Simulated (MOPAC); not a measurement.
# C2H5BFN (SMILES CC#[N+][BH2-]F): PM6

What is the energy change on altering one bond length of C2H5BFN at PM6? 

The calculation is run with MOPAC 23.2.5.

5 further runs of the same task are left out: 2 that didn't finish, 3 set aside as unsound or not needed.

## Step 1: The structure to begin with

The species is C2H5BFN (10 atoms), meant as a singlet with charge 0. SMILES: `CC#[N+][BH2-]F`. Geometry: relaxed at GFN2-xTB.

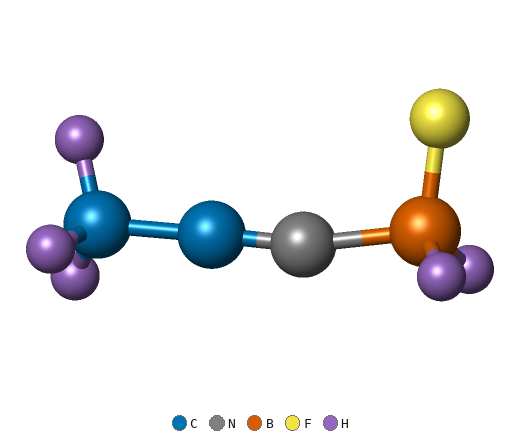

Viewed from a chosen angle; carbon blue, nitrogen grey, boron orange, fluorine yellow, hydrogen purple.

## Step 2: Energy and forces at PM6

The input, calc.mop:

```
PM6 1SCF BONDS GRADIENTS DISP AUX(PRECISION=6) THREADS=1
C2H5BFN, PM6

C     -1.091040 1    -1.685060 1     0.156900 1
C     -0.258430 1    -0.527010 1     0.127690 1
N      0.426520 1     0.392450 1     0.116880 1
B      1.141370 1     1.714760 1    -0.134530 1
F      0.364590 1     2.337330 1    -1.109890 1
H     -1.685990 1    -1.696650 1     1.070200 1
H     -0.475790 1    -2.583720 1     0.110960 1
H     -1.756680 1    -1.660930 1    -0.706140 1
H      1.113830 1     2.294520 1     0.906350 1
H      2.221630 1     1.414290 1    -0.538420 1
```

The run is started by

```
$ mopac calc.mop
```

calc.out:

```text
MOPAC v23.2.5
PM6 CALCULATION RESULTS
[...]
           Empirical Formula: C2 H5 N B F  =    10 atoms
      MOLECULAR POINT GROUP   :   C1
[...]
     SCF FIELD WAS ACHIEVED
[...]
                              SUM =        -71.05685 KCAL/MOL = FINAL HEAT OF FORMATION
          TOTAL ENERGY            =      -1020.08655 EV
          ELECTRONIC ENERGY       =      -2872.49148 EV
          CORE-CORE REPULSION     =       1852.40493 EV
          COSMO AREA              =        116.82 SQUARE ANGSTROMS
          COSMO VOLUME            =         96.55 CUBIC ANGSTROMS
          GRADIENT NORM           =         31.24494          =       9.88052 PER ATOM
          IONIZATION POTENTIAL    =          9.972042 EV
          HOMO LUMO ENERGIES (EV) =         -9.972 -0.196
          NO. OF FILLED LEVELS    =         14
          MOLECULAR WEIGHT        =         72.8766         POINT GROUP:  C1
[...]
                             CARTESIAN COORDINATES
   1    C       -1.091040000    -1.685060000     0.156900000
   2    C       -0.258430000    -0.527010000     0.127690000
   3    N        0.426520000     0.392450000     0.116880000
   4    B        1.141370000     1.714760000    -0.134530000
   5    F        0.364590000     2.337330000    -1.109890000
   6    H       -1.685990000    -1.696650000     1.070200000
   7    H       -0.475790000    -2.583720000     0.110960000
   8    H       -1.756680000    -1.660930000    -0.706140000
   9    H        1.113830000     2.294520000     0.906350000
  10    H        2.221630000     1.414290000    -0.538420000
           Empirical Formula: C2 H5 N B F  =    10 atoms
[...]
              NET ATOMIC CHARGES AND DIPOLE CONTRIBUTIONS
  ATOM NO.   TYPE          CHARGE      No. of ELECS.   s-Pop       p-Pop
    1          C          -0.418255        4.4183     1.06559     3.35266
    2          C           0.107367        3.8926     1.10357     2.78906
    3          N           0.067952        4.9320     1.53619     3.39585
    4          B          -0.191354        3.1914     1.05654     2.13481
    5          F          -0.303005        7.3030     1.95796     5.34504
    6          H           0.198871        0.8011     0.80113
    7          H           0.198288        0.8017     0.80171
    8          H           0.204670        0.7953     0.79533
    9          H           0.067806        0.9322     0.93219
   10          H           0.067659        0.9323     0.93234
 DIPOLE           X         Y         Z       TOTAL
 POINT-CHG.    -2.088    -6.244     2.082     6.905
 HYBRID        -0.509    -0.267    -0.227     0.618
 SUM           -2.597    -6.510     1.855     7.250
[...]
 * JOB ENDED NORMALLY *
[...]
```

It took 0.04 s on 1 thread of AMD EPYC 7R13 (Zen 3), shared host.

## Step 3: The distorted shape: the polarisability at PM6

The input, job.mop:

```
PM6 STATIC 1SCF CHARGE=0 AUX(PRECISION=9) THREADS=1
PM6 polarizability

C     -1.507408    -2.264173     0.171507
C     -0.258430    -0.527010     0.127690
N      0.426520     0.392450     0.116880
B      1.141370     1.714760    -0.134530
F      0.364590     2.337330    -1.109890
H     -2.102358    -2.275763     1.084807
H     -0.892158    -3.162833     0.125567
H     -2.173048    -2.240043    -0.691533
H      1.113830     2.294520     0.906350
H      2.221630     1.414290    -0.538420
```

The run is started by

```
$ mopac job.mop
```

job.out:

```text
MOPAC v23.2.5
PM6 CALCULATION RESULTS
[...]
           Empirical Formula: C2 H5 N B F  =    10 atoms
      MOLECULAR POINT GROUP   :   C1
[...]
     SCF FIELD WAS ACHIEVED
[...]
          FINAL HEAT OF FORMATION =         12.33650 KCAL/MOL =      51.61590 KJ/MOL
          COSMO AREA              =        125.56 SQUARE ANGSTROMS
          COSMO VOLUME            =        104.28 CUBIC ANGSTROMS
          IONIZATION POTENTIAL    =          9.595148 EV
          HOMO LUMO ENERGIES (EV) =         -9.595 -2.241
          NO. OF FILLED LEVELS    =         14
          MOLECULAR WEIGHT        =         72.8766         POINT GROUP:  C1
[...]
              NET ATOMIC CHARGES AND DIPOLE CONTRIBUTIONS
  ATOM NO.   TYPE          CHARGE      No. of ELECS.   s-Pop       p-Pop
    1          C          -0.050509        4.0505     1.14546     2.90504
    2          C          -0.077186        4.0772     1.30731     2.76987
    3          N           0.043868        4.9561     1.53473     3.42141
    4          B          -0.200664        3.2007     1.05580     2.14486
    5          F          -0.309434        7.3094     1.95770     5.35173
    6          H           0.156581        0.8434     0.84342
    7          H           0.155728        0.8443     0.84427
    8          H           0.158822        0.8412     0.84118
    9          H           0.061512        0.9385     0.93849
   10          H           0.061282        0.9387     0.93872
 DIPOLE           X         Y         Z       TOTAL
 POINT-CHG.    -4.014    -8.991     2.207    10.091
 HYBRID        -0.105     0.309    -0.250     0.412
 SUM           -4.119    -8.682     1.956     9.807
[...]
          CARTESIAN COORDINATES
    NO.       ATOM         X         Y         Z
     1         C       -3.1073    0.3050   -0.0038
     2         C       -1.0321   -0.2175    0.0062
     3         N        0.0741   -0.5194    0.0069
     4         B        1.5958   -0.6020   -0.0080
     5         F        2.0054    0.7301    0.0010
     6         H       -3.5489    0.1070    0.9729
     7         H       -3.6304   -0.2741   -0.7648
     8         H       -3.2010    1.3667   -0.2328
     9         H        1.8934   -1.1754    0.9935
    10         H        1.8690   -1.1537   -1.0284
[...]
 * JOB ENDED NORMALLY *
[...]
```

Wall time 0.12 s (1 thread of AMD EPYC 7R13 (Zen 3), shared host).

## Step 4: What came out

At PM6:

| quantity | value |
| --- | --- |
| first shape: total energy | -37.48749 Eh |
| first shape: dipole moment | 7.25 D |
| first shape: HOMO energy | -9.97 eV |
| first shape: LUMO energy | -0.20 eV |
| first shape: HOMO–LUMO gap | 9.78 eV |
| first shape: heat of formation at this unrelaxed shape | -71.1 kcal/mol |
| first shape: largest force on an atom | 0.641 eV/Å |
| distorted shape: dipole moment | 9.81 D |
| distorted shape: HOMO energy | -9.60 eV |
| distorted shape: LUMO energy | -2.24 eV |
| distorted shape: HOMO–LUMO gap | 7.35 eV |
| distorted shape: heat of formation | 12.3 kcal/mol |
| energy change with the C1–C2 bond stretched from 1.427 to 2.140 Å | 3.616 eV |

In words: With the C1–C2 bond stretched from 1.427 to 2.140 Å the energy rises by 3.62 eV (349 kJ/mol). The first shape isn't relaxed at this level, so the change isn't measured from a minimum. The largest force (first shape) is 0.64 eV/Å: the shape isn't a stationary point for this species at this level.
